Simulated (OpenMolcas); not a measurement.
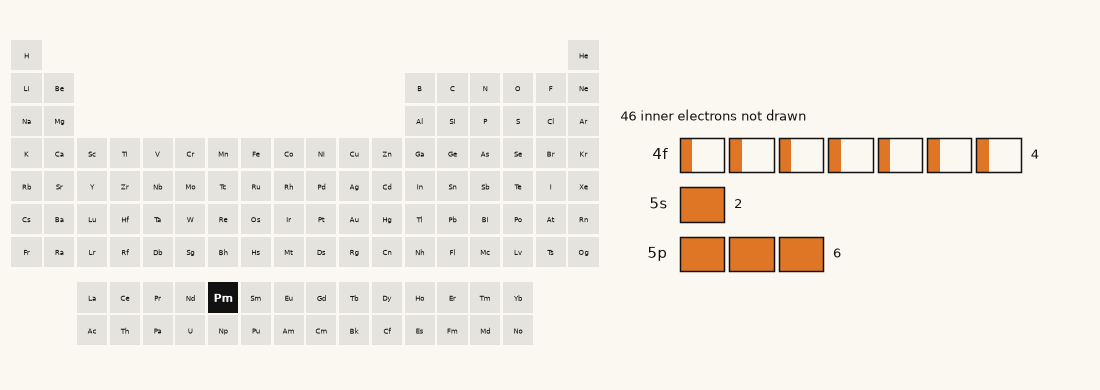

Fig. 1: Left, the place of promethium in the periodic table; right, the outer shells of the leading configuration of the lowest level: a box for each of the 2l + 1 orbitals, shaded by the share of the shell that is filled, with the electron count at the right.

## Run report: Pm³⁺ complex, multiconfigurational calculation (part 1 of 2)

System: Pm³⁺ with 6 ligands (Cl; octahedron, 2.82 Å), neutralised by 6 outer point charges of +0.5 e, whose field is part of the energies.
Method: state-averaged CASSCF, active space 4 electrons in the shell 4f, basis ANO-RCC-VDZP on the metal and ANO-RCC-VDZP on the ligands, DKH2 scalar Hamiltonian, spin-orbit coupling by RASSI with atomic mean-field integrals (OpenMolcas).

**The input**
```
&GATEWAY
Coord
7

Pm 0.0 0.0 0.0
Cl 2.820000 0.000000 0.000000
Cl 0.000000 2.820000 0.000000
Cl -2.820000 0.000000 0.000000
Cl 0.000000 -2.820000 0.000000
Cl 0.000000 0.000000 2.820000
Cl 0.000000 0.000000 -2.820000
Basis=Pm.ANO-RCC-VDZP,Cl.ANO-RCC-VDZP
Group=XYZ
NoMove
AngMom=0.0 0.0 0.0
AMFI
RICD
XField
3 Angstrom 0
6.020000 0.000000 0.000000 0.500000
0.000000 6.020000 0.000000 0.500000
0.000000 0.000000 6.020000 0.500000
&SEWARD
&RASSCF
FileOrb=start.orb
Symmetry=1
Spin=5
nActEl=4 0 0
Inactive=42 39
Ras2=0 7
CIRoot=35 35 1
SDav=35
CIMx=300
Iter=150 100
PrWF=0.3
OrbListing=Nothing
MaxOrb=0
LevShft=1.0
>>> COPY $Project.JobIph JOB001
&RASSCF
FileOrb=start.orb
Symmetry=1
Spin=3
nActEl=4 0 0
Inactive=42 39
Ras2=0 7
CIRoot=162 162 1
SDav=210
CIMx=300
Iter=150 100
PrWF=0.3
OrbListing=Nothing
MaxOrb=0
CIOnly
LevShft=1.0
>>> COPY $Project.JobIph JOB002
&RASSCF
FileOrb=start.orb
Symmetry=1
Spin=1
nActEl=4 0 0
Inactive=42 39
Ras2=0 7
CIRoot=162 162 1
SDav=196
CIMx=300
Iter=150 100
PrWF=0.3
OrbListing=Nothing
MaxOrb=0
CIOnly
LevShft=1.0
>>> COPY $Project.JobIph JOB003
&RASSI
NrOfJobIphs=3 32 106 31
1 2 3 4 5 6 7 8 9 10 11 12 13 14 15 16 17 18 19 20 21 22 23 24 25 26 27
28 29 30 31 32
1 2 3 4 5 6 7 8 9 10 11 12 13 14 15 16 17 18 19 20 21 22 23 24 25 26 27
28 29 30 31 32 33 34 35 36 37 38 39 40 41 42 43 44 45 46 47 48 49 50 51
52 53 54 55 56 57 58 59 60 61 62 63 64 65 66 67 68 69 70 71 72 73 74 75
76 77 78 79 80 81 82 83 84 85 86 87 88 89 90 91 92 93 94 95 96 97 98 99
100 101 102 103 104 105 106
1 2 3 4 5 6 7 8 9 10 11 12 13 14 15 16 17 18 19 20 21 22 23 24 25 26 27
28 29 30 31
IphNames
JOB001
JOB002
JOB003
EJob
SpinOrbit
DIPRint=1.0
SOCoupling=1000.0
Subsets=2
Property=9
'ANGMOM' 1 'ANGMOM' 2 'ANGMOM' 3 'MLTPL  1' 1 'MLTPL  1' 2 'MLTPL  1' 3
'AMFI' 1 'AMFI' 2 'AMFI' 3
SOProperty=3
'ANGMOM' 1 'ANGMOM' 2 'ANGMOM' 3
```

The file start.orb holds starting orbitals from an earlier step. A driver script formed the levels outside the program, from RASSI's spin-orbit matrix and the active-space energies, averaged over the components of each term or state.

Command:
```bash
OMP_NUM_THREADS=1 MOLCAS_MEM=2457 MOLCAS_PROJECT=a pymolcas a.inp > a.log  # once for each step of the input, in one work folder
```

**Output (extracts)**
```
--- SEWARD ---
Basis set label: PM.ANO-RCC...7S6P4D2F1G.

      Electronic valence basis set:
      ------------------
      Associated Effective Charge  61.000000 au
      Associated Actual Charge     61.000000 au
      Nuclear Model: Point charge

      Shell  nPrim  nBasis  Cartesian Spherical Contaminant
         s      25       7        X
         p      22       6        X
         d      15       4                 X
         f      11       2                 X
         g       4       1                 X
                  Relativistic Douglas-Kroll-Hess integrals:
                    - DKH order of Hamiltonian: 2
                    - DKH order of Properties : 0
                  Atomic mean-field integrals
--- RASSCF ---
Wave function specifications:
      -----------------------------

      Number of closed shell electrons         162
      Number of electrons in active shells       4
      Max number of holes in RAS1 space          0
      Max nr of electrons in RAS3 space          0
      Number of inactive orbitals               81
      Number of active orbitals                  7
      Number of secondary orbitals              88
      Spin quantum number                      2.0
      State symmetry                             1
Orbital specifications:
      -----------------------

      Symmetry species                           1   2
                                                ag  au
      Frozen orbitals                            0   0
      Inactive orbitals                         42  39
      Active orbitals                            0   7
      RAS1 orbitals                              0   0
      RAS2 orbitals                              0   7
      RAS3 orbitals                              0   0
      Secondary orbitals                        48  40
      Deleted orbitals                           0   0
      Number of basis functions                 90  86
      Number of CSFs                            35
      Number of root(s) required                35
      Iter CI   SX   CI       RASSCF       Energy    max ROT     max BLB   max BLB  Level Ln srch  Step   QN
          iter iter root      energy       change     param      element    value   shift minimum  type update
 Nr of preliminary CI iterations:   1
      Total energies have been shifted. Add               -12000.00 au
        1   1    9    0  -778.42393534    0.00E+00  -6.16E-02   11  58 2 -2.62E-01*  1.02   0.00    SX    NO
        2   1   10    0  -778.82973405   -4.06E-01*  4.42E-02   42  45 1  1.19E-01*  0.70   0.00    SX    NO
        3   1    9    0  -778.92221621   -9.25E-02* -2.48E-02   42  45 1  6.90E-02*  0.72   0.00    SX    NO
        4   1    9    0  -778.93947735   -1.73E-02*  1.33E-02   42  45 1  3.84E-02*  0.75   0.00    SX    NO
        5   1    9    0  -778.94429414   -4.82E-03* -1.58E-02   42  45 1  2.29E-02*  0.76   2.29    LS   YES
        6   1    9    0  -778.94654756   -2.25E-03* -3.27E-03   12  45 1  8.36E-03*  0.76   1.09    QN   YES
        7   1    8    0  -778.94690216   -3.55E-04*  1.51E-03   17  54 2 -2.87E-03*  0.77   1.29    QN   YES
        8   1    7    0  -778.94699045   -8.83E-05*  5.67E-04   15  60 2 -1.02E-03*  0.77   1.17    QN   YES
        9   1    7    0  -778.94700002   -9.57E-06*  2.70E-04   20  57 1 -4.58E-04*  0.77   1.48    LS   YES
       10   1    7    0  -778.94700113   -1.10E-06* -1.22E-04   17  57 2 -4.04E-04*  0.77   1.00    QN   YES
       11   1    6    0  -778.94700259   -1.47E-06* -8.89E-05   17  57 2 -1.79E-04*  0.77   1.73    LS   YES
       12   1    6    0  -778.94700290   -3.10E-07*  8.00E-05   15  60 2  1.59E-04*  0.77   1.00    QN   YES
       13   1    6    0  -778.94700311   -2.08E-07*  7.16E-05   17  54 2 -7.05E-05   0.77   1.90    LS   YES
       14   1    5    0  -778.94700317   -5.49E-08*  1.35E-05    8  58 2 -5.77E-05   0.77   0.95    QN   YES
       15   1    5    0  -778.94700318   -1.21E-08* -1.45E-05   20  63 1 -2.09E-05   0.77   1.65    QN   YES
       16   1    4    0  -778.94700318   -3.48E-09   2.66E-06    7  57 2  6.30E-06   0.77   1.14    QN   YES
      Convergence after 16 iterations
       17   1    4    0  -778.94700318   -3.02E-10   2.66E-06    7  57 2  2.42E-06   0.77   1.14    QN   YES
      Natural orbitals and occupation numbers for root  1
      sym 2:   0.908515   0.196838   0.266740   0.814306   0.787253   0.681191   0.345157
      Natural orbitals and occupation numbers for root  2
      sym 2:   0.916174   0.180379   0.685488   0.819838   0.345208   0.268870   0.784042
      Natural orbitals and occupation numbers for root  3
      sym 2:   0.189841   0.180967   0.822353   0.316855   0.917930   0.817101   0.754953
::    RASSCF root number  1 Total energy: -12779.01601619
::    RASSCF root number  2 Total energy: -12779.01601619
::    RASSCF root number  3 Total energy: -12779.01601619
::    RASSCF root number  4 Total energy: -12779.01596970
::    RASSCF root number  5 Total energy: -12779.01587397
::    RASSCF root number  6 Total energy: -12779.01587397
::    RASSCF root number  7 Total energy: -12779.01587397
::    RASSCF root number  8 Total energy: -12779.01523598
::    RASSCF root number  9 Total energy: -12779.01523598
::    RASSCF root number 10 Total energy: -12779.01501184
::    RASSCF root number 11 Total energy: -12779.01501184
::    RASSCF root number 12 Total energy: -12779.01501184
::    RASSCF root number 13 Total energy: -12779.01472167
::    RASSCF root number 14 Total energy: -12778.94774281
::    RASSCF root number 15 Total energy: -12778.94729043
::    RASSCF root number 16 Total energy: -12778.94729043
::    RASSCF root number 17 Total energy: -12778.94729043
::    RASSCF root number 18 Total energy: -12778.94704873
::    RASSCF root number 19 Total energy: -12778.94646742
::    RASSCF root number 20 Total energy: -12778.94646742
::    RASSCF root number 21 Total energy: -12778.94646742
::    RASSCF root number 22 Total energy: -12778.90902513
::    RASSCF root number 23 Total energy: -12778.90826938
::    RASSCF root number 24 Total energy: -12778.90826938
::    RASSCF root number 25 Total energy: -12778.90826938
::    RASSCF root number 26 Total energy: -12778.90771107
::    RASSCF root number 27 Total energy: -12778.90771107
::    RASSCF root number 28 Total energy: -12778.90709767
::    RASSCF root number 29 Total energy: -12778.90709767
::    RASSCF root number 30 Total energy: -12778.90709767
--- RASSCF ---
Wave function specifications:
      -----------------------------

      Number of closed shell electrons         162
      Number of electrons in active shells       4
      Max number of holes in RAS1 space          0
      Max nr of electrons in RAS3 space          0
      Number of inactive orbitals               81
      Number of active orbitals                  7
      Number of secondary orbitals              88
      Spin quantum number                      1.0
      State symmetry                             1
Orbital specifications:
      -----------------------

      Symmetry species                           1   2
                                                ag  au
      Frozen orbitals                            0   0
      Inactive orbitals                         42  39
      Active orbitals                            0   7
      RAS1 orbitals                              0   0
      RAS2 orbitals                              0   7
      RAS3 orbitals                              0   0
      Secondary orbitals                        48  40
      Deleted orbitals                           0   0
      Number of basis functions                 90  86
      Number of CSFs                           210
      Number of root(s) required               162
      Iter CI   SX   CI       RASSCF       Energy    max ROT     max BLB   max BLB  Level Ln srch  Step   QN
          iter iter root      energy       change     param      element    value   shift minimum  type update
 Nr of preliminary CI iterations:   1
        1   1    0    0-12778.85378160    0.00E+00   0.00E+00   46  53 2 -7.88E-03*  0.00   0.00    SX    NO
      Natural orbitals and occupation numbers for root  1
      sym 2:   0.606709   0.551651   0.538505   0.607790   0.577361   0.569335   0.548650
      Natural orbitals and occupation numbers for root  2
      sym 2:   0.551655   0.606708   0.538505   0.569335   0.607788   0.577362   0.548648
      Natural orbitals and occupation numbers for root  3
      sym 2:   0.548192   0.537842   0.576086   0.610181   0.548202   0.569324   0.610174
::    RASSCF root number  1 Total energy: -12778.93398260
::    RASSCF root number  2 Total energy: -12778.93398260
::    RASSCF root number  3 Total energy: -12778.93398260
::    RASSCF root number  4 Total energy: -12778.93394018
::    RASSCF root number  5 Total energy: -12778.93394018
::    RASSCF root number  6 Total energy: -12778.93394018
::    RASSCF root number  7 Total energy: -12778.93383313
::    RASSCF root number  8 Total energy: -12778.93371599
::    RASSCF root number  9 Total energy: -12778.93371599
::    RASSCF root number 10 Total energy: -12778.93371599
::    RASSCF root number 11 Total energy: -12778.93368101
::    RASSCF root number 12 Total energy: -12778.93368101
::    RASSCF root number 13 Total energy: -12778.93365110
::    RASSCF root number 14 Total energy: -12778.93365110
::    RASSCF root number 15 Total energy: -12778.93365110
::    RASSCF root number 16 Total energy: -12778.91169936
::    RASSCF root number 17 Total energy: -12778.91169936
::    RASSCF root number 18 Total energy: -12778.91169936
::    RASSCF root number 19 Total energy: -12778.91158577
::    RASSCF root number 20 Total energy: -12778.91158577
::    RASSCF root number 21 Total energy: -12778.91059754
::    RASSCF root number 22 Total energy: -12778.91059754
::    RASSCF root number 23 Total energy: -12778.91059754
::    RASSCF root number 24 Total energy: -12778.91040869
::    RASSCF root number 25 Total energy: -12778.91040869
::    RASSCF root number 26 Total energy: -12778.91040869
::    RASSCF root number 27 Total energy: -12778.90311089
::    RASSCF root number 28 Total energy: -12778.90311089
::    RASSCF root number 29 Total energy: -12778.90311089
::    RASSCF root number 30 Total energy: -12778.90248824
--- RASSCF ---
Wave function specifications:
      -----------------------------

      Number of closed shell electrons         162
      Number of electrons in active shells       4
      Max number of holes in RAS1 space          0
      Max nr of electrons in RAS3 space          0
      Number of inactive orbitals               81
      Number of active orbitals                  7
      Number of secondary orbitals              88
      Spin quantum number                      0.0
      State symmetry                             1
Orbital specifications:
      -----------------------

      Symmetry species                           1   2
                                                ag  au
      Frozen orbitals                            0   0
      Inactive orbitals                         42  39
      Active orbitals                            0   7
      RAS1 orbitals                              0   0
      RAS2 orbitals                              0   7
      RAS3 orbitals                              0   0
      Secondary orbitals                        48  40
      Deleted orbitals                           0   0
      Number of basis functions                 90  86
      Number of CSFs                           196
      Number of root(s) required               162
      Iter CI   SX   CI       RASSCF       Energy    max ROT     max BLB   max BLB  Level Ln srch  Step   QN
          iter iter root      energy       change     param      element    value   shift minimum  type update
 Nr of preliminary CI iterations:   1
        1   1    0    0-12778.78465368    0.00E+00   0.00E+00   46  53 2 -1.37E-02*  0.00   0.00    SX    NO
      Natural orbitals and occupation numbers for root  1
      sym 2:   0.687015   0.253916   0.292054   0.623924   0.446852   0.894211   0.802028
      Natural orbitals and occupation numbers for root  2
      sym 2:   0.261864   0.292054   0.898300   0.632733   0.792696   0.691965   0.430388
      Natural orbitals and occupation numbers for root  3
      sym 2:   0.299417   0.228621   0.843659   0.559603   0.843718   0.666147   0.558835
::    RASSCF root number  1 Total energy: -12778.88413494
::    RASSCF root number  2 Total energy: -12778.88413494
::    RASSCF root number  3 Total energy: -12778.88412756
::    RASSCF root number  4 Total energy: -12778.88412756
::    RASSCF root number  5 Total energy: -12778.88412756
::    RASSCF root number  6 Total energy: -12778.88399991
::    RASSCF root number  7 Total energy: -12778.88399991
::    RASSCF root number  8 Total energy: -12778.88399991
::    RASSCF root number  9 Total energy: -12778.88368878
::    RASSCF root number 10 Total energy: -12778.88367886
::    RASSCF root number 11 Total energy: -12778.88367886
::    RASSCF root number 12 Total energy: -12778.88367886
::    RASSCF root number 13 Total energy: -12778.88367523
::    RASSCF root number 14 Total energy: -12778.88367523
::    RASSCF root number 15 Total energy: -12778.88351597
::    RASSCF root number 16 Total energy: -12778.88351597
::    RASSCF root number 17 Total energy: -12778.88351597
::    RASSCF root number 18 Total energy: -12778.86896865
::    RASSCF root number 19 Total energy: -12778.86896865
::    RASSCF root number 20 Total energy: -12778.86896865
::    RASSCF root number 21 Total energy: -12778.86893088
::    RASSCF root number 22 Total energy: -12778.86893088
::    RASSCF root number 23 Total energy: -12778.85854740
::    RASSCF root number 24 Total energy: -12778.85854740
::    RASSCF root number 25 Total energy: -12778.85854740
::    RASSCF root number 26 Total energy: -12778.85740498
::    RASSCF root number 27 Total energy: -12778.85740498
::    RASSCF root number 28 Total energy: -12778.85686474
::    RASSCF root number 29 Total energy: -12778.85686474
::    RASSCF root number 30 Total energy: -12778.85686474
```

(Continued in part 2.) Outcome of the run: converged.

The OpenMolcas run behind this (7 atoms in its input) needed 2.1 min of wall time on one thread of Arm Neoverse V1. The host was shared, so the time is rough.
